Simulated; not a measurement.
Geometry relaxation, with input and output: HfNH3Cl3F (part 2 of 2)

HfNH3Cl3F; RKS PBE/def2-SVP. The run did not end well. The input holds or restrains some coordinates. It belongs to a series of runs on one base structure; here: pulled along the bonds that form and break, towards end B.

Geometry of the input (Å):
```
Hf 0.0000  0.0000  0.0000
F  0.0000  0.0000  2.3300
Cl 2.3764  0.0000  -0.8392
Cl -1.1869  2.0563  -0.8392
Cl -1.1869  -2.0563  -0.8392
N  -2.3820  0.0000  0.7915
H  -3.1020  -0.6071  0.3052
H  -2.6678  0.6071  1.6120
H  -1.3611  0.0000  1.9863
```

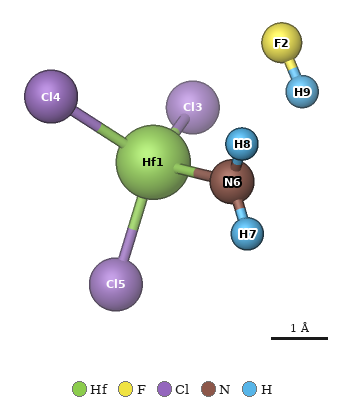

Fig. 1: The geometry at step 13 of the log (ball-and-stick view, seen at an oblique angle; atoms are numbered from 1 in the order of the input).

**Trajectory as extended XYZ (Å, eV, eV/Å), 25 frames, from step=1 to step=25**
```
9
Properties=species:S:1:pos:R:3:forces:R:3 step=1 energy=-43101.15121
Hf    0.0000    0.0000    0.0000   -2.9726   0.1361   0.6675
F     0.0000    0.0000    2.3300   -1.0944   0.2598  -2.7188
Cl    2.3764    0.0000   -0.8392   -1.7707  -0.0065   0.6915
Cl   -1.1869    2.0563   -0.8392    1.7831  -1.0425   0.1047
Cl   -1.1869   -2.0563   -0.8392    1.5384   1.2152   0.1328
N    -2.3820    0.0000    0.7915    3.0599   1.0558   2.7281
H    -3.1020   -0.6071    0.3052    0.8753   0.1202   1.6459
H    -2.6678    0.6071    1.6120   -1.2594   0.0385  -1.7654
H    -1.3611    0.0000    1.9863   -0.1596  -1.7767  -1.4862
9
Properties=species:S:1:pos:R:3:forces:R:3 step=2 energy=-43101.17448
Hf   -0.1050    0.0016   -0.1557   -2.4416   0.0730   1.2669
F    -0.0747    0.0031    2.4765   -2.4391   0.1608  -2.4990
Cl    2.3506   -0.0001   -0.8307   -1.8274  -0.0092   0.5955
Cl   -1.1678    2.0494   -0.8419    1.3871  -0.1786  -0.4727
Cl   -1.1709   -2.0467   -0.8413    1.0788   0.5265  -0.4130
N    -2.3682    0.0281    0.7078    2.2933   0.7264   2.5288
H    -3.0955   -0.6138    0.3168    0.5555   0.0925   1.0876
H    -2.6750    0.6004    1.5767   -0.3902  -0.5807  -2.0770
H    -1.2038   -0.0220    2.0992    1.7836  -0.8108  -0.0170
9
Properties=species:S:1:pos:R:3:forces:R:3 step=3 energy=-43101.45516
Hf   -0.2027    0.0041   -0.2744   -1.4933   0.0179   1.3613
F    -0.1422    0.0008    2.5934   -0.6693   0.1305  -1.2993
Cl    2.3174   -0.0001   -0.8210   -1.8876  -0.0115   0.5773
Cl   -1.1493    2.0582   -0.8586    0.9220   0.7638  -0.8592
Cl   -1.1584   -2.0476   -0.8559    0.5592  -0.2908  -0.8182
N    -2.3533    0.0451    0.6284    1.6827   0.6562   2.6066
H    -3.0915   -0.6149    0.3267    0.3622  -0.1064   0.6353
H    -2.6697    0.5837    1.5377    0.1417  -0.7744  -2.3487
H    -1.0605   -0.0292    2.2311    0.3824  -0.3852   0.1449
9
Properties=species:S:1:pos:R:3:forces:R:3 step=4 energy=-43102.13046
Hf   -0.3204    0.0140   -0.3701   -1.1419   0.0528   1.2429
F    -0.1352    0.0045    2.7253    2.0633   0.2399   0.0618
Cl    2.1688   -0.0020   -0.7765   -1.4364  -0.0044   0.4980
Cl   -1.0795    2.1537   -0.9563    0.5299   0.4461  -0.6851
Cl   -1.1301   -2.0965   -0.9565    0.3021  -0.2934  -0.8319
N    -2.2985    0.0116    0.6233    1.2042   0.6735   1.8146
H    -3.0564   -0.6370    0.3625    0.3409  -0.2194   0.3123
H    -2.6705    0.6001    1.4453    0.4002  -0.5066  -1.6362
H    -0.9885   -0.0484    2.4103   -2.2624  -0.3885  -0.7764
9
Properties=species:S:1:pos:R:3:forces:R:3 step=5 energy=-43102.89080
Hf   -0.3990    0.0217   -0.3976   -1.5812   0.0319   1.0923
F    -0.0734    0.0304    2.7435    0.2694   0.0965  -0.4755
Cl    2.0010   -0.0014   -0.6777   -0.4156  -0.0081   0.4040
Cl   -0.9893    2.2076   -1.0893    0.2596  -0.1261  -0.4003
Cl   -1.0788   -2.1152   -1.1312    0.1810   0.1561  -0.5149
N    -2.2676   -0.0201    0.7125    0.7681   1.1805   1.1469
H    -2.9974   -0.7065    0.4687    0.2379  -0.0877   0.2709
H    -2.7289    0.7184    1.3492    0.7573  -1.0666  -1.2569
H    -0.9769   -0.1349    2.5294   -0.4766  -0.1766  -0.2665
9
Properties=species:S:1:pos:R:3:forces:R:3 step=6 energy=-43103.24103
Hf   -0.4438    0.0388   -0.4449   -1.5738   0.0797   1.1446
F    -0.0740    0.0530    2.6979    0.1286   0.0265  -0.3257
Cl    1.9592   -0.0054   -0.4870   -0.3757  -0.0047   0.3346
Cl   -0.9731    2.1834   -1.2872    0.1787  -0.2165  -0.2866
Cl   -1.0947   -2.0500   -1.3170    0.1384   0.1835  -0.3741
N    -2.2509    0.0008    0.7528    0.5387   0.7575   0.8586
H    -2.9461   -0.7613    0.6260    0.3975   0.2725   0.1363
H    -2.7099    0.7446    1.3807    0.7879  -1.0706  -1.1603
H    -0.9770   -0.2039    2.5861   -0.2203  -0.0279  -0.3274
9
Properties=species:S:1:pos:R:3:forces:R:3 step=7 energy=-43103.49557
Hf   -0.5038    0.0407   -0.4490   -1.2313   0.0471   1.0206
F    -0.0066    0.0491    2.6892    0.2388   0.0685  -0.2553
Cl    1.8960   -0.0017   -0.3025   -0.4729  -0.0029   0.2391
Cl   -0.9655    2.1371   -1.4387    0.1063  -0.2906  -0.1413
Cl   -1.0875   -1.9948   -1.4810    0.1039   0.2563  -0.1961
N    -2.2479   -0.0095    0.8205    0.2786   0.4868   0.3624
H    -2.9588   -0.7678    0.6893    0.5958   0.4920   0.1290
H    -2.7322    0.7712    1.3664    0.7890  -1.0089  -0.8425
H    -0.9039   -0.2244    2.6132   -0.4084  -0.0482  -0.3159
9
Properties=species:S:1:pos:R:3:forces:R:3 step=8 energy=-43103.68214
Hf   -0.5466    0.0539   -0.4553   -1.2599  -0.0735   0.9592
F     0.0281    0.0690    2.6712    0.3604   0.1338  -0.1480
Cl    1.8117   -0.0247   -0.1240   -0.2508   0.0129   0.1177
Cl   -0.9632    2.0751   -1.5933    0.0743  -0.1956  -0.0309
Cl   -1.0827   -1.9028   -1.6448    0.0819   0.2148  -0.0588
N    -2.2410   -0.0220    0.8754    0.6457   0.1870  -0.1329
H    -2.9489   -0.7794    0.7595    0.4409   0.4077   0.0709
H    -2.7105    0.7675    1.3836    0.4692  -0.5966  -0.4589
H    -0.8572   -0.2365    2.6350   -0.5616  -0.0905  -0.3183
9
Properties=species:S:1:pos:R:3:forces:R:3 step=9 energy=-43103.74814
Hf   -0.6054    0.0388   -0.4632   -1.0943  -0.1659   1.0534
F     0.0191    0.1821    2.6506    0.3289   0.1934  -0.0380
Cl    1.7088   -0.0627   -0.0083    0.0074  -0.0155   0.0517
Cl   -0.9419    2.0154   -1.6783   -0.0223   0.0043  -0.0055
Cl   -1.0533   -1.8153   -1.8218   -0.0147   0.0613  -0.0078
N    -2.2234   -0.0862    0.9632    1.3688   0.0609  -0.8622
H    -2.9776   -0.7605    0.7828   -0.0430  -0.0073   0.0481
H    -2.6347    0.7550    1.3876   -0.0052  -0.0267   0.0684
H    -0.8019   -0.2666    2.6947   -0.5256  -0.1043  -0.3082
9
Properties=species:S:1:pos:R:3:forces:R:3 step=10 energy=-43103.75889
Hf   -0.6088    0.0290   -0.4656   -1.1071  -0.1257   1.0559
F     0.0263    0.2300    2.6435    0.1857   0.1633  -0.0292
Cl    1.6957   -0.0854    0.0400   -0.0131  -0.0297  -0.0092
Cl   -0.9350    2.0130   -1.6731   -0.0062  -0.0001   0.0087
Cl   -1.0596   -1.8012   -1.8540   -0.0056   0.0447  -0.0022
N    -2.2322   -0.0989    0.9535    1.3970   0.0904  -0.8151
H    -2.9967   -0.7650    0.7867   -0.0196  -0.0144   0.0336
H    -2.6229    0.7331    1.4158    0.0151  -0.0468   0.0354
H    -0.7772   -0.2546    2.6606   -0.4464  -0.0817  -0.2779
9
Properties=species:S:1:pos:R:3:forces:R:3 step=11 energy=-43103.79349
Hf   -0.6004    0.0147   -0.4762   -1.3004  -0.2036   1.0210
F    -0.0299    0.4209    2.6244    0.2798   0.3320  -0.0593
Cl    1.6811   -0.2320    0.0687    0.0414  -0.0539   0.0084
Cl   -0.8841    2.0434   -1.6151    0.0237   0.0535   0.0170
Cl   -1.1054   -1.7311   -1.9527    0.0205   0.0528   0.0148
N    -2.2291   -0.1581    0.9263    1.4172   0.2306  -0.6457
H    -2.9904   -0.8359    0.8094   -0.0150  -0.0607  -0.0264
H    -2.5842    0.6315    1.4862    0.0491  -0.0813  -0.0810
H    -0.7680   -0.1534    2.6364   -0.5164  -0.2694  -0.2487
9
Properties=species:S:1:pos:R:3:forces:R:3 step=12 energy=-43103.82057
Hf   -0.6081    0.0015   -0.4821   -1.3176  -0.2252   1.0115
F    -0.0966    0.6052    2.6080   -0.5423  -0.5518  -0.0942
Cl    1.6551   -0.3522    0.0842    0.0092  -0.0623   0.0433
Cl   -0.8369    2.0764   -1.5503    0.0248   0.0411   0.0321
Cl   -1.1292   -1.6861   -2.0233    0.0162   0.0883   0.0417
N    -2.2239   -0.2062    0.9303    1.4806   0.2564  -0.7020
H    -2.9806   -0.8899    0.8309   -0.0386  -0.1107  -0.0413
H    -2.5715    0.5779    1.5013    0.0579  -0.0576  -0.0571
H    -0.7186   -0.1266    2.6084    0.3097   0.6217  -0.2339
9
Properties=species:S:1:pos:R:3:forces:R:3 step=13 energy=-43103.86698
Hf   -0.6154   -0.0317   -0.4876   -1.3347  -0.0913   1.0503
F    -0.1490    0.7868    2.5599   -0.2153  -0.2598  -0.1674
Cl    1.6175   -0.4881    0.1485   -0.0911  -0.0676   0.0106
Cl   -0.7849    2.1168   -1.4290    0.0460  -0.0736   0.0572
Cl   -1.1723   -1.6344   -2.1079    0.0350   0.0989   0.0517
N    -2.2222   -0.2632    0.9293    1.3848   0.2561  -0.7354
H    -2.9686   -0.9650    0.8431    0.0944  -0.0399  -0.0247
H    -2.5749    0.5051    1.5223    0.1149  -0.1023  -0.1287
H    -0.6406   -0.0262    2.5287   -0.0341   0.2795  -0.1136
9
Properties=species:S:1:pos:R:3:forces:R:3 step=14 energy=-43103.92835
Hf   -0.6320   -0.0355   -0.5027   -1.2907  -0.1253   1.3079
F    -0.1714    0.9363    2.4917   -0.0015   0.0925  -0.1582
Cl    1.5330   -0.6623    0.1981   -0.0112  -0.0671  -0.0179
Cl   -0.7099    2.1584   -1.3392    0.0305  -0.0169   0.0412
Cl   -1.2172   -1.5329   -2.2008    0.0030  -0.0005  -0.0475
N    -2.1958   -0.3275    0.9489    1.3682   0.2721  -0.9108
H    -2.8757   -1.0980    0.9075    0.0779   0.0099   0.0054
H    -2.6094    0.4470    1.4884    0.0436  -0.0621  -0.0764
H    -0.6319    0.1144    2.5155   -0.2199  -0.1026  -0.1437
9
Properties=species:S:1:pos:R:3:forces:R:3 step=15 energy=-43103.95139
Hf   -0.6493   -0.0302   -0.4843   -1.0845  -0.2902   1.2556
F    -0.2164    1.0675    2.4628    0.2666   0.4661  -0.2278
Cl    1.4807   -0.8409    0.1512   -0.1060   0.0346   0.0484
Cl   -0.6380    2.1920   -1.2435    0.0024  -0.0042   0.0348
Cl   -1.2081   -1.4514   -2.2591   -0.0589   0.0548  -0.0180
N    -2.1910   -0.3648    0.9808    1.0848   0.2696  -0.9040
H    -2.7818   -1.2178    0.9990    0.2262   0.3934   0.0515
H    -2.6998    0.4267    1.4207    0.1464  -0.3982  -0.1540
H    -0.6065    0.2189    2.4799   -0.4771  -0.5258  -0.0865
9
Properties=species:S:1:pos:R:3:forces:R:3 step=16 energy=-43103.94617 accepted=F
Hf   -0.6392   -0.0673   -0.5189   -1.0536  -0.1544   1.4506
F    -0.1467    1.1519    2.3843   -0.7764  -1.0353   0.0409
Cl    1.4428   -0.9382    0.2195   -0.2205   0.0322  -0.1536
Cl   -0.5953    2.2084   -1.1431   -0.0011  -0.2067   0.0413
Cl   -1.3024   -1.3713   -2.3623    0.0733   0.0892   0.0981
N    -2.1613   -0.4134    0.9644    0.9648   0.1970  -0.8149
H    -2.6878   -1.3096    1.0547    0.2896   0.6091  -0.0136
H    -2.7135    0.3669    1.3735    0.1379  -0.4295  -0.2177
H    -0.7069    0.3726    2.5353    0.5859   0.8984  -0.4311
9
Properties=species:S:1:pos:R:3:forces:R:3 step=17 energy=-43103.98164
Hf   -0.6376   -0.0446   -0.4815   -1.1518  -0.2303   1.2878
F    -0.1873    1.1205    2.4358    0.2185   0.3173  -0.2448
Cl    1.4609   -0.9142    0.1633   -0.0441   0.0054   0.0250
Cl   -0.6162    2.1935   -1.1911    0.0134  -0.0024   0.0294
Cl   -1.2517   -1.3928   -2.2942   -0.0253   0.0251  -0.0242
N    -2.1744   -0.3908    0.9849    1.2360   0.3861  -0.9219
H    -2.7246   -1.2632    1.0228    0.1008   0.1861   0.0501
H    -2.7334    0.3859    1.3787    0.0905  -0.2535  -0.0983
H    -0.6460    0.3057    2.4886   -0.4381  -0.4339  -0.1030
9
Properties=species:S:1:pos:R:3:forces:R:3 step=18 energy=-43103.99715
Hf   -0.6319   -0.0548   -0.4826   -1.1797  -0.1849   1.2981
F    -0.1746    1.1484    2.4182    0.2288   0.2708  -0.2350
Cl    1.4496   -0.9683    0.1501   -0.0388  -0.0087   0.0197
Cl   -0.5798    2.1950   -1.1527    0.0063  -0.0142   0.0250
Cl   -1.2743   -1.3456   -2.3283   -0.0086   0.0151  -0.0201
N    -2.1728   -0.4005    0.9795    1.2966   0.3164  -0.8767
H    -2.6621   -1.3020    1.0902    0.0829   0.1760   0.0039
H    -2.7729    0.3577    1.3407    0.0482  -0.1608  -0.0794
H    -0.6916    0.3702    2.4924   -0.4356  -0.4097  -0.1355
9
Properties=species:S:1:pos:R:3:forces:R:3 step=19 energy=-43104.00976
Hf   -0.6299   -0.0566   -0.4769   -1.2140  -0.2130   1.3758
F    -0.1120    1.1753    2.4017    0.2335   0.2097  -0.2331
Cl    1.4075   -1.0482    0.1595    0.0142  -0.0310   0.0065
Cl   -0.5478    2.2041   -1.0980   -0.0015   0.0211   0.0039
Cl   -1.3003   -1.2782   -2.3596   -0.0031   0.0060  -0.0345
N    -2.1663   -0.4148    0.9942    1.3545   0.4211  -0.9268
H    -2.5684   -1.3468    1.1656    0.0425   0.0661   0.0101
H    -2.8691    0.2969    1.2431    0.0448  -0.0882  -0.0451
H    -0.7241    0.4684    2.4778   -0.4708  -0.3917  -0.1567
9
Properties=species:S:1:pos:R:3:forces:R:3 step=20 energy=-43104.00012 accepted=F
Hf   -0.6236   -0.0657   -0.4721   -1.1057  -0.2463   1.3744
F    -0.0405    1.1696    2.3922   -0.6136  -0.4935  -0.0785
Cl    1.3684   -1.1647    0.1380   -0.0281   0.0149  -0.0122
Cl   -0.5359    2.2056   -1.0563    0.0088   0.0339   0.0138
Cl   -1.3142   -1.1851   -2.4165   -0.0089   0.0191   0.0374
N    -2.1499   -0.4143    1.0109    0.5322   0.5173  -0.7451
H    -2.4275   -1.3782    1.2968    0.0729   0.5948  -0.1290
H    -2.9795    0.2307    1.1037    0.7393  -0.7182  -0.0751
H    -0.8076    0.6021    2.5107    0.4032   0.2779  -0.3855
9
Properties=species:S:1:pos:R:3:forces:R:3 step=21 energy=-43104.02423
Hf   -0.6286   -0.0685   -0.4700   -1.1569  -0.1616   1.3160
F    -0.0947    1.2023    2.3881    0.2936   0.2199  -0.2300
Cl    1.3849   -1.1142    0.1624   -0.0188  -0.0101  -0.0023
Cl   -0.5379    2.2045   -1.0529    0.0006  -0.0181   0.0059
Cl   -1.3096   -1.2243   -2.3937    0.0008   0.0105   0.0058
N    -2.1627   -0.4199    1.0007    1.3050   0.3715  -0.9053
H    -2.5040   -1.3644    1.2338    0.0370   0.1313  -0.0069
H    -2.9186    0.2591    1.1784    0.0755  -0.1195  -0.0312
H    -0.7390    0.5254    2.4605   -0.5367  -0.4238  -0.1520
9
Properties=species:S:1:pos:R:3:forces:R:3 step=22 energy=-43104.02947 accepted=F
Hf   -0.6267   -0.0636   -0.4787   -1.1132  -0.2656   1.4179
F    -0.0471    1.1690    2.3875   -0.1598  -0.1410  -0.1621
Cl    1.3645   -1.1460    0.1613   -0.0208   0.0036  -0.0355
Cl   -0.5336    2.2133   -1.0419    0.0005   0.0227  -0.0043
Cl   -1.3212   -1.2050   -2.4061    0.0014   0.0140  -0.0098
N    -2.1534   -0.4234    0.9972    1.2918   0.4439  -0.9022
H    -2.4520   -1.3706    1.2712    0.0261   0.1060  -0.0087
H    -2.9404    0.2268    1.1391    0.0301  -0.1024  -0.0349
H    -0.8005    0.5994    2.4779   -0.0561  -0.0812  -0.2604
9
Properties=species:S:1:pos:R:3:forces:R:3 step=23 energy=-43104.02976
Hf   -0.6284   -0.0668   -0.4675   -1.1314  -0.1923   1.3196
F    -0.0648    1.1850    2.3928    0.1667   0.0899  -0.2171
Cl    1.3779   -1.1300    0.1535   -0.0098  -0.0099  -0.0007
Cl   -0.5368    2.2058   -1.0493    0.0001   0.0024   0.0082
Cl   -1.3099   -1.2119   -2.3972   -0.0073   0.0103   0.0028
N    -2.1623   -0.4200    1.0028    1.4139   0.4425  -0.9454
H    -2.4804   -1.3638    1.2550   -0.0004  -0.0103   0.0298
H    -2.9384    0.2383    1.1507   -0.0224  -0.0246  -0.0129
H    -0.7671    0.5634    2.4665   -0.4094  -0.3079  -0.1843
9
Properties=species:S:1:pos:R:3:forces:R:3 step=24 energy=-43104.03267
Hf   -0.6253   -0.0669   -0.4668   -1.1475  -0.2026   1.3347
F    -0.0571    1.1878    2.3913    0.2456   0.1385  -0.2183
Cl    1.3659   -1.1568    0.1536   -0.0034  -0.0064  -0.0023
Cl   -0.5277    2.2089   -1.0355    0.0019   0.0091   0.0033
Cl   -1.3199   -1.1898   -2.4047   -0.0046   0.0071  -0.0047
N    -2.1603   -0.4201    1.0025    1.3968   0.4370  -0.9340
H    -2.4445   -1.3653    1.2898    0.0032   0.0056   0.0161
H    -2.9636    0.2122    1.1166   -0.0054  -0.0287  -0.0107
H    -0.7779    0.5900    2.4607   -0.4866  -0.3597  -0.1842
9
Properties=species:S:1:pos:R:3:forces:R:3 step=25 energy=-43104.03590
Hf   -0.6249   -0.0730   -0.4615   -1.1155  -0.1842   1.3039
F    -0.0345    1.1819    2.3923    0.2562   0.1197  -0.2160
Cl    1.3550   -1.1894    0.1463   -0.0142  -0.0027  -0.0034
Cl   -0.5105    2.2068   -1.0165   -0.0031  -0.0026   0.0121
Cl   -1.3286   -1.1525   -2.4217   -0.0059   0.0020   0.0127
N    -2.1611   -0.4229    1.0072    1.2703   0.4180  -0.8951
H    -2.3996   -1.3683    1.3421    0.0181   0.1189  -0.0196
H    -3.0023    0.1708    1.0710    0.0945  -0.1079  -0.0093
H    -0.8039    0.6466    2.4483   -0.5003  -0.3612  -0.1853
```

**Outcome**

| quantity | value |
| --- | --- |
| outcome | not converged |
| hardware | 4 threads of Arm Neoverse V1, 24 GiB of memory available, shared host |
| wall time | 49 s (CPU time 3.1 min) |
| peak memory | 0.21 GiB |

**What went wrong**

The run did not converge: “geometry relaxation did not converge after 25 steps: max|allowed force component| = 1.30e0 eV/Å without the restraints, 1.72e-1 eV/Å with the forces of `relax.restrain` added, the figure compared with `relax.f_tol` (threshold 1.5e-1). Raise `relax.max_steps` over both its present limit and 25, loosen `relax.f_tol`, or start from a geometry closer to equilibrium …” Its last values aren't those of a finished run.
